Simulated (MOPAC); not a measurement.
# BH2SO2 (SMILES OB(O)[S]) at PM7

What is the vertical ionisation energy of BH2SO2 at PM7? 

Program for the calculation: MOPAC 23.2.5.

16 further runs of the same task are left out: 16 set aside as unsound or not needed.

## Step 1: The molecule

The species is BH2SO2 (6 atoms), meant as a doublet with charge 0. SMILES: `OB(O)[S]`. Geometry: optimised at PM7. This is one conformer, not always the lowest.

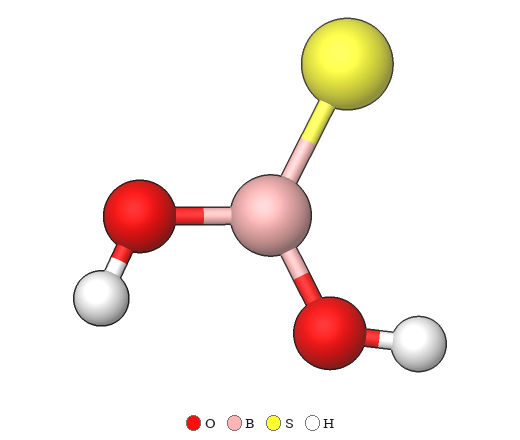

The structure, seen from a chosen angle (oxygen red, boron pink, sulfur yellow, hydrogen white).

## Step 2: The harmonic vibrations at PM7

bh2o2s.mop reads:

```
FORCE THERMO(298,398,100) DOUBLET PM7 THREADS=1 AUX(PRECISION=6)
PM7 frequencies
OB(O)[S]
O 0.185082 1 1.071524 1 -0.375403 1
B -0.168824 1 -0.244652 1 -0.054694 1
O 0.605445 1 -0.859005 1 0.928025 1
S -1.520198 1 -1.209807 1 -0.787705 1
H -0.271052 1 1.586781 1 -1.030578 1
H 1.318799 1 -0.321764 1 1.302547 1
```

Run with:

```sh
$ mopac bh2o2s.mop
```

bh2o2s.out:

```text
MOPAC v23.2.5
PM7 CALCULATION RESULTS
[...]
           Empirical Formula: H2 O2 B S  =     6 atoms
      MOLECULAR POINT GROUP   :   Cs
[...]
 DIPOLE           X         Y         Z       TOTAL
 POINT-CHG.    -1.147    -0.710    -0.002     1.349
 HYBRID        -0.607     0.562     0.000     0.827
 SUM           -1.755    -0.149    -0.002     1.761
          GRADIENT NORM =   0.07580
[...]
          ZERO POINT ENERGY      17.265 KCAL/MOL
[...]
 FREQUENCY           237.64         B 2 -- O 3         +32.1% (202.6%)      1.8%
[...]
 FREQUENCY           324.14         O 1 -- B 2         +41.4% (120.0%)      0.0%
[...]
 FREQUENCY          1174.38         O 1 -- B 2         +36.8% ( 79.4%)     84.1%
[...]
 FREQUENCY          1255.21         B 2 -- O 3         +37.4% ( 83.5%)     99.1%
[...]
 FREQUENCY          2734.40         O 1 -- H 5         +96.1% ( 98.2%)     98.6%
[...]
 FREQUENCY          2748.54         O 3 -- H 6         +96.2% ( 98.1%)     98.4%
[...]
   TEMP. (K)   PARTITION FUNCTION   H.O.F.    ENTHALPY  HEAT CAPACITY ENTROPY
                                   KCAL/MOL   CAL/MOLE    CAL/K/MOL  CAL/K/MOL
 298.00  VIB.     0.2996D+01                  1275.4138    10.1342     6.4605
         ROT.     0.7326D+05                   888.2803     2.9808    25.2410
         INT.     0.2195D+06                  2163.6941    13.1150    31.7015
         TRA.     0.6518D+27                  1480.4672     4.9680    38.9322
         TOT.                     -126.820    3644.1613    18.0830    70.6337
 298.00  VIB.     0.2996D+01                  1275.4138    10.1342     6.4605
         ROT.     0.7326D+05                   888.2803     2.9808    25.2410
[...]
           FORCE CONSTANT IN CARTESIAN COORDINATES (Millidynes/A)
    ATOM   CHEMICAL       X               Y               Z
   NUMBER   SYMBOL  FORCE CONSTANT  FORCE CONSTANT  FORCE CONSTANT
      1       O        6.102168        3.099069        0.289007
      2       B        6.326869        6.411176        1.023306
      3       O        2.932211        6.552797        0.356232
      4       S        1.250181        2.112331        0.097424
      5       H        1.979712        2.621670        0.087509
      6       H        1.448367        3.287884        0.136594
[...]
 * JOB ENDED NORMALLY *
[...]
```

It took 0.24 s on 1 thread of Intel Xeon 6975P-C (Granite Rapids), shared host.

## Step 3: The singlet cation: the energy at PM7

calc.mop reads:

```
PM7 CHARGE=1 1SCF DISP AUX(PRECISION=6) THREADS=1
BH2O2S

O      0.185082 +1     1.071524 +1    -0.375403 +1
B     -0.168824 +1    -0.244652 +1    -0.054694 +1
O      0.605445 +1    -0.859005 +1     0.928025 +1
S     -1.520198 +1    -1.209807 +1    -0.787705 +1
H     -0.271052 +1     1.586781 +1    -1.030578 +1
H      1.318799 +1    -0.321764 +1     1.302547 +1
```

Run with:

```sh
$ mopac calc.mop
```

calc.out:

```text
MOPAC v23.2.5
PM7 CALCULATION RESULTS
[...]
           Empirical Formula: H2 O2 B S  =     6 atoms
      MOLECULAR POINT GROUP   :   Cs
[...]
     SCF FIELD WAS ACHIEVED
[...]
                              SUM =         95.95897 KCAL/MOL = FINAL HEAT OF FORMATION
          TOTAL ENERGY            =       -843.28565 EV
          ELECTRONIC ENERGY       =      -2020.33629 EV
          CORE-CORE REPULSION     =       1177.05064 EV
          COSMO AREA              =        101.59 SQUARE ANGSTROMS
          COSMO VOLUME            =         85.45 CUBIC ANGSTROMS
          IONIZATION POTENTIAL    =         15.623471 EV
          HOMO LUMO ENERGIES (EV) =        -15.623 -9.497
          NO. OF FILLED LEVELS    =         11
          MOLECULAR WEIGHT        =         76.8846         POINT GROUP:  Cs
[...]
                             CARTESIAN COORDINATES
   1    O        0.185082000     1.071524000    -0.375403000
   2    B       -0.168824000    -0.244652000    -0.054694000
   3    O        0.605445000    -0.859005000     0.928025000
   4    S       -1.520198000    -1.209807000    -0.787705000
   5    H       -0.271052000     1.586781000    -1.030578000
   6    H        1.318799000    -0.321764000     1.302547000
           Empirical Formula: H2 O2 B S  =     6 atoms
      MOLECULAR POINT GROUP   :   Cs
[...]
              NET ATOMIC CHARGES AND DIPOLE CONTRIBUTIONS
  ATOM NO.   TYPE          CHARGE      No. of ELECS.   s-Pop       p-Pop       d-Pop
    1          O          -0.552714        6.5527     1.75980     4.79292
    2          B           0.567012        2.4330     0.66189     1.77110
    3          O          -0.545113        6.5451     1.77718     4.76793
    4          S           0.757546        5.2425     1.93801     3.24578     0.05867
    5          H           0.371098        0.6289     0.62890
    6          H           0.402172        0.5978     0.59783
 DIPOLE           X         Y         Z       TOTAL
 POINT-CHG.    -3.701    -1.161    -2.724     4.740
 HYBRID         0.385     0.363     0.166     0.555
 SUM           -3.316    -0.797    -2.558     4.263
[...]
 * JOB ENDED NORMALLY *
[...]
```

Wall time 0.04 s (1 thread of Intel Xeon 6975P-C (Granite Rapids), shared host).

## Step 4: What came out

Level: PM7.

| quantity | value |
| --- | --- |
| run 2, PM7: heat of formation | -126.8 kcal/mol |
| run 2, PM7: lowest harmonic wavenumber | 238 cm⁻¹ |
| run 2, PM7: highest harmonic wavenumber | 2749 cm⁻¹ |
| run 2, PM7: zero-point energy | 72.2 kJ/mol |
| singlet cation: total energy | -30.99018 Eh |
| singlet cation: HOMO energy | -15.62 eV |
| singlet cation: LUMO energy | -9.50 eV |
| singlet cation: HOMO–LUMO gap | 6.13 eV |
| singlet cation: dispersion energy | -0.57 kJ/mol |
| singlet cation: heat of formation | 96.0 kcal/mol |
| vertical ionisation energy (to the singlet cation) | 9.661 eV |

**Reading.** The vertical ionisation energy comes to 9.66 eV (223 kcal/mol). Only the singlet of the ionised species was computed; a triplet could lie lower. All 12 modes (run 2, PM7) are real, so the shape is a minimum at this level.
